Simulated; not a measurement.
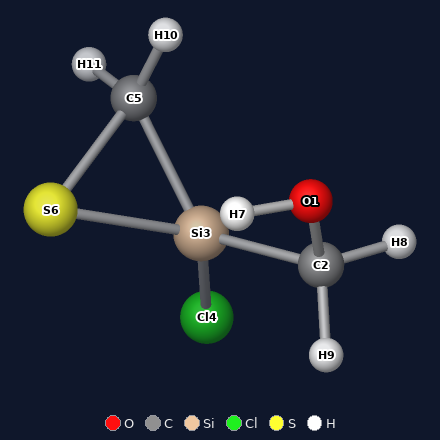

The system is C₂H₅ClOSSi, SMILES OC[Si]1(Cl)CS1; the picture shows the reference structure. First axis: dihedral H7–O1–C2–Si3. Second axis: dihedral O1–C2–Si3–C5. Nothing is relaxed (all other coordinates rigid). The scan uses an 8 × 8 grid. Points are written as (first, second). Energies are in cm⁻¹, from the relaxed molecule at the same level. Energies and slopes of some neighbouring points disagree (a jump in structure or state, or too coarse a mesh). Method: RKS r2SCAN-D4/def2-SVP.

Its coordinates:

```xyz
11

O     1.0477   -1.2879    1.0552
C    -0.3105   -0.9122    1.1395
Si   -0.6369    0.4786   -0.0903
Cl   -2.6038    1.1014   -0.1293
C     0.4033    0.6102   -1.5958
S     0.9372    1.8629   -0.2544
H     1.5766   -0.4787    1.1506
H    -0.9233   -1.7928    0.8806
H    -0.6245   -0.6052    2.1597
H     1.1767   -0.1417   -1.7991
H     0.0229    1.1086   -2.4960
```

Range: dihedral H7–O1–C2–Si3 from −180 to 135°; dihedral O1–C2–Si3–C5 from −180 to 135°.

**What landscape does the calculation give?**

The lowest grid point is at (45°, 45°), 400 cm⁻¹ from the relaxed molecule at the same level. Some other grid points that lie below all their computed neighbours, which need not make them true minima: (90°, −90°) (1395 cm⁻¹ higher); (−180°, −90°) (1417 cm⁻¹ higher); (−90°, −90°) (1436 cm⁻¹ higher). The highest grid point, (0°, −45°), lies 2950 cm⁻¹ above the lowest.

```tsv
dihedral O1–C2–Si3–C5 ↓, dihedral H7–O1–C2–Si3 →	−180	−135	−90	−45	0	45	90	135
135	2212	2480	2038	1936	3087	2230	1935	2278
90	2814	3062	2592	1665	2274	2519	2732	3074
45	2241	2378	2353	2170	1287	400	1378	2400
0	1972	2307	2136	2317	2871	1152	987	1764
−45	2325	2673	2715	3035	3350	2339	2166	2515
−90	1817	1928	1836	2114	3099	2042	1795	2147
−135	2285	2557	2482	2348	2816	2394	2363	2626
−180	2474	2768	2749	2938	3116	2008	2183	2671
```

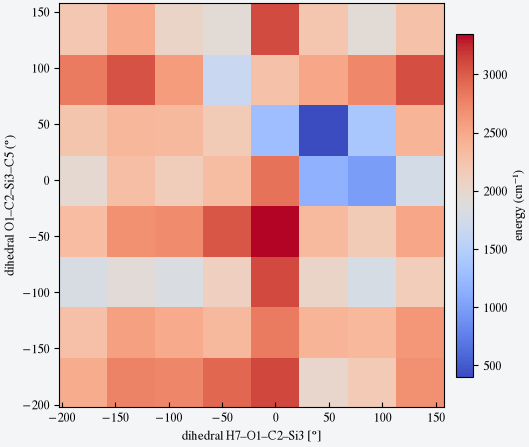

Drawn: one coloured cell a grid point.

Time for the 64 points that were run: 15 min on 1 thread of Arm Neoverse V1, on a shared host.
